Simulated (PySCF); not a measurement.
**C3H7FOSi: runs on many settings**

Which settings matter for C3H7FOSi (`CO[C@@]1(F)C[SiH2]1`)?

Programs: PySCF 2.14.0, with density-fitted response routines of our own. Each step states its level of theory. These are calculated values for one molecule in the gas phase, unless marked as measured. Atoms count from 0, in the outputs and in this text.

## (1) Starting geometry

13 atoms, charge 0, multiplicity 1; geometry from: GFN2-xTB.

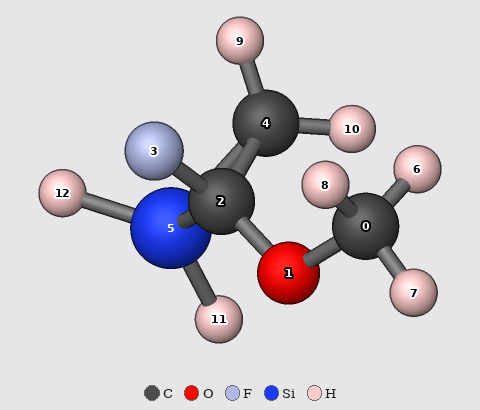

The starting geometry (carbon dark grey, oxygen red, fluorine light blue, silicon blue, hydrogen pink), atoms numbered.

## (2) NMR shieldings: PBE0/pcSseg-1

What the job is given:

```
{"job": {"kind": "nmr", "xc": "PBE0", "basis": "pcSseg-1"}, "charge": 0, "multiplicity": 1}
C      1.979935     0.448755     0.095771
O      0.853020     0.077260     0.881618
C     -0.360328     0.359919     0.322242
F     -0.554267     1.734876     0.216928
C     -0.829179    -0.400666    -0.923537
Si    -1.846385    -0.776490     0.627733
H      1.963633    -0.052933    -0.876462
H      2.856025     0.136171     0.659086
H      2.003000     1.530788    -0.057563
H     -1.235975     0.223430    -1.707625
H     -0.126717    -1.127791    -1.308575
H     -1.564657    -2.014789     1.322964
H     -3.142493    -0.138045     0.729691
```

Method: GIAO PBE0/pcSseg-1 NMR shielding, non-relativistic, gas phase.

On the command line:

```sh
> OMP_NUM_THREADS=1 python probes_run.py task.json out
```

The driver reads the jobs from task.json and runs them one after another.

What it wrote:

```text
coarse grid: 11400 points
cycle   1  E = -582.4028880758  dE =  7.090e-01  |g| = 6.778e-01  |ddm| = 3.199e+00
cycle   2  E = -582.3431116180  dE =  5.978e-02  |g| = 9.187e-01  |ddm| = 1.104e+00
cycle   3  E = -582.4869602215  dE = -1.438e-01  |g| = 6.298e-02  |ddm| = 6.493e-01
cycle   4  E = -582.4874541181  dE = -4.939e-04  |g| = 3.387e-02  |ddm| = 6.797e-02
cycle   5  E = -582.4877173010  dE = -2.632e-04  |g| = 7.789e-03  |ddm| = 3.639e-02
cycle   6  E = -582.4877313929  dE = -1.409e-05  |g| = 1.474e-03  |ddm| = 8.904e-03
cycle   7  E = -582.4877318316  dE = -4.387e-07  |g| = 4.587e-04  |ddm| = 1.515e-03
final grid: 105968 points
cycle   8  E = -582.5409809462  dE = -2.958e-05  |g| = 1.098e-02  |ddm| = 2.124e-02
cycle   9  E = -582.5409549550  dE =  2.599e-05  |g| = 1.613e-02  |ddm| = 1.714e-02
cycle  10  E = -582.5410040383  dE = -4.908e-05  |g| = 9.703e-04  |ddm| = 1.065e-02
cycle  11  E = -582.5410042408  dE = -2.025e-07  |g| = 2.433e-04  |ddm| = 9.913e-04
cycle  12  E = -582.5410042530  dE = -1.213e-08  |g| = 7.120e-05  |ddm| = 2.232e-04
cycle  13  E = -582.5410042537  dE = -7.019e-10  |g| = 2.969e-05  |ddm| = 6.338e-05
converged SCF energy = -582.5410042537

GIAO shielding tensors (ppm)
atom      isotropic    diamagn.    paramagn.     s11        s22        s33       span
  0 C      133.763     245.692    -111.929    105.091    112.275    183.925     78.834
  1 O      259.052     395.305    -136.253    182.441    276.529    318.185    135.745
  2 C       70.120     244.445    -174.325     35.939     52.599    121.822     85.883
  3 F      333.967     476.119    -142.152    210.930    359.854    431.117    220.187
  4 C      180.818     257.275     -76.458    145.606    186.900    209.947     64.341
  5 Si     474.312     880.838    -406.526    384.669    403.458    634.809    250.140
  6 H       28.211      30.539      -2.328     23.817     27.259     33.558      9.741
  7 H       28.127      28.723      -0.596     24.013     25.925     34.443     10.430
  8 H       27.764      29.396      -1.632     23.260     26.159     33.873     10.613
  9 H       30.741      31.056      -0.315     26.451     27.033     38.739     12.288
 10 H       30.639      32.170      -1.530     25.987     27.992     37.939     11.952
 11 H       28.591      29.910      -1.319     23.743     26.551     35.478     11.735
 12 H       28.390      29.716      -1.326     23.724     26.280     35.165     11.441
```

It took 29 s on 1 thread of Intel Xeon at 2.70GHz, shared host; peak memory 0.7 GiB.

Shifts follow as δ = σ(reference) − σ, with reference shieldings (ppm) from runs at the same level and on the same kind of geometry: 1H TMS 31.72, 13C TMS 186.9, 29Si TMS 349.2, 19F CFCl3 170.9, 17O H2O 336.1. The references are single molecules in the gas phase, so shifts against H2O, NH3, PH3, H3PO4 or CFCl3 are not on the usual liquid scales and can be off by tens of ppm. Atoms listed in one row are averaged.

```tsv
atoms	environment	σ (ppm)	δ (ppm)	δ scaled to CDCl3
C2	three-membered-ring carbon bearing a halogen	70.1	116.8	112.1
C0	methyl carbon bonded to O	133.8	53.2	50.0
C4	three-membered-ring carbon	180.8	6.1	4.0
H6, H7, H8	hydrogen on a methyl carbon bonded to O	28.03	3.68	3.58
H12	hydrogen on a silicon bonded to 2 C, in a 3-membered ring	28.39	3.33	–
H11	hydrogen on a silicon bonded to 2 C, in a 3-membered ring	28.59	3.13	–
H10	hydrogen on a three-membered-ring carbon	30.64	1.08	1.12
H9	hydrogen on a three-membered-ring carbon	30.74	0.98	1.03
O1	ether oxygen	259.1	77.0	–
F3	fluorine on an sp3 carbon	334.0	-163.0	–
Si5	silicon bonded to 2 C, 2 H, in a 3-membered ring	474.3	-125.2	–
```

The scaled column applies a straight-line fit of computed shieldings to shifts measured in CDCl3, and one for carbons that bear F (root-mean-square error 0.16 ppm for H, 1.9 ppm for C).

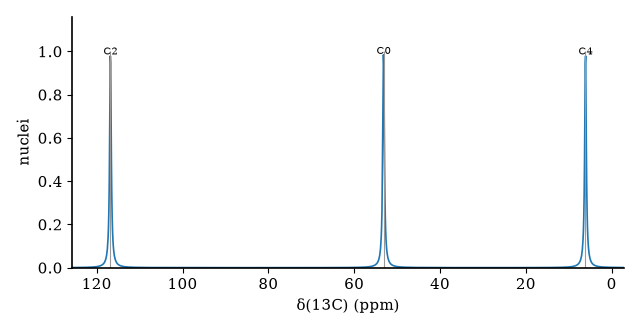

13C lines at the computed shifts, without couplings. Lines are broadened to a width of 0.44 ppm (Lorentzian).

The run also stored atomic charges by several schemes (e):

```tsv
atoms	Mulliken	IAO	Hirshfeld	ESP fit
C0	-0.03	-0.21	-0.04	0.03
O1	-0.48	-0.36	-0.14	-0.31
C2	0.24	0.24	0.07	0.16
F3	-0.32	-0.33	-0.13	-0.18
C4	-0.47	-0.57	-0.19	-0.57
Si5	0.53	0.64	0.31	0.22
```

ESP fit charges:

C0 0.03; O1 -0.31; C2 0.16; F3 -0.18; C4 -0.57; Si5 0.22; H6 0.06; H7 0.07; H8 0.07; H9 0.21; H10 0.22; H11 0.01; H12 0.01

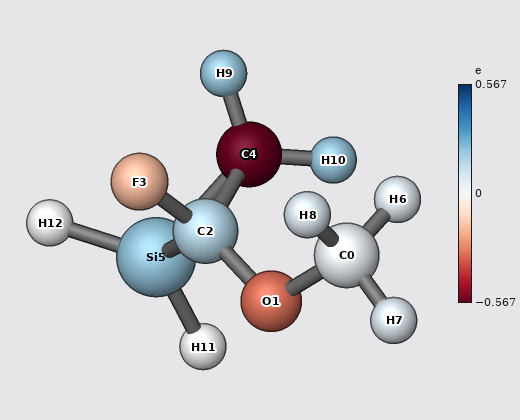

ESP fit charges, as colours on the atoms.

Mayer bond orders: C0–O1 0.89, O1–C2 1.02, C2–F3 0.86, C2–C4 0.89, C4–Si5 0.92, Si5–C2 0.90.

Ring of atoms C2, C4, Si5: NICS(0) -20.1, NICS(1) -6.6, NICS(1)zz -11.4 ppm (means of both faces).

In rings of three or four atoms NICS is ruled by the nearby σ bonds, so it says little on aromaticity.

## (3) TDDFT and polarisability: PBE0/def2-SVPD

Same as in step 2 but for these lines:

```diff
@@ -1,2 +1,2 @@
-{"job": {"kind": "nmr", "xc": "PBE0", "basis": "pcSseg-1"}, "charge": 0, "multiplicity": 1}
+{"job": {"kind": "uv", "xc": "PBE0", "basis": "def2-SVPD", "nstates": 6, "ntriplets": 2}, "charge": 0, "multiplicity": 1}
 C      1.979935     0.448755     0.095771
```

With the program's defaults for keys left out, this is: TDDFT PBE0/def2-SVPD, vertical, gas phase, core orbitals frozen in the response.

What it wrote:

```text
coarse grid: 11400 points
cycle   1  E = -582.1306809452  dE =  6.620e-01  |g| = 6.309e-01  |ddm| = 4.584e+00
cycle   2  E = -582.0695637438  dE =  6.112e-02  |g| = 8.708e-01  |ddm| = 1.549e+00
cycle   3  E = -582.2087555552  dE = -1.392e-01  |g| = 6.572e-02  |ddm| = 8.237e-01
cycle   4  E = -582.2093450027  dE = -5.894e-04  |g| = 3.324e-02  |ddm| = 1.120e-01
cycle   5  E = -582.2095997606  dE = -2.548e-04  |g| = 7.894e-03  |ddm| = 5.243e-02
cycle   6  E = -582.2096136507  dE = -1.389e-05  |g| = 2.018e-03  |ddm| = 1.393e-02
cycle   7  E = -582.2096144109  dE = -7.602e-07  |g| = 5.500e-04  |ddm| = 2.780e-03
final grid: 105968 points
cycle   8  E = -582.2928817690  dE = -3.074e-05  |g| = 1.036e-02  |ddm| = 8.706e-02
cycle   9  E = -582.2928569576  dE =  2.481e-05  |g| = 1.532e-02  |ddm| = 2.683e-02
cycle  10  E = -582.2929036621  dE = -4.670e-05  |g| = 8.956e-04  |ddm| = 1.553e-02
cycle  11  E = -582.2929038487  dE = -1.866e-07  |g| = 2.123e-04  |ddm| = 1.413e-03
cycle  12  E = -582.2929038581  dE = -9.381e-09  |g| = 7.710e-05  |ddm| = 3.594e-04
cycle  13  E = -582.2929038590  dE = -9.559e-10  |g| = 3.296e-05  |ddm| = 1.234e-04
cycle  14  E = -582.2929038592  dE = -1.876e-10  |g| = 5.445e-06  |ddm| = 4.306e-05
converged SCF energy = -582.2929038592

Static polarisability (au): isotropic 69.886, principal 59.882 62.083 87.694

Singlet excitations
state   eV       nm        f      main configurations
  1   5.8711    211.2   0.11107   H->L 0.90
  2   6.4086    193.5   0.00691   H->L+1 0.92
  3   6.5939    188.0   0.00479   H->L+3 0.56, H->L+4 0.21, H->L+2 0.18
  4   6.7467    183.8   0.05054   H-1->L 0.77, H->L+4 0.10
  5   6.8701    180.5   0.06915   H->L+2 0.63, H->L+3 0.27
  6   7.1293    173.9   0.03129   H->L+4 0.58, H-1->L 0.10, H->L+3 0.10

Triplet excitations (Tamm-Dancoff, eV): 4.6520 5.9781
```

Wall time 34 s (1 thread of Intel Xeon at 2.70GHz, shared host); peak memory 0.75 GiB.

Frontier orbitals and where they lie:

```tsv
orbital	eV	atoms
HOMO−3	-10.03	O1 32 %, C0 17 %, F3 12 %
HOMO−2	-8.77	O1 38 %, C4 13 %, C0 11 %
HOMO−1	-8.06	O1 30 %, C4 28 %, Si5 12 %
HOMO	-7.00	C2 28 %, Si5 23 %, C4 14 %
LUMO	-0.16	Si5 43 %, C4 13 %, H11 11 %
LUMO+1	0.66	Si5 31 %, H11 12 %, H12 10 %
LUMO+2	0.93	Si5 34 %, H12 20 %, H11 10 %
```

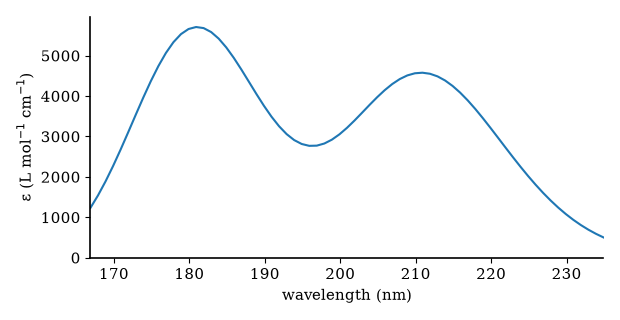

Absorption spectrum: each of the 6 states is a Gaussian band of 0.4 eV half-width at 1/e. Beyond the last state computed it falls off for lack of states.

Further results of this job:

```tsv
property	computed
dipole moment (D)	1.88
polarisability (Å³)	10.36
HOMO–LUMO gap (eV)	6.84
−ε(HOMO) (eV)	7.00
```

[end of part 1 of 2]
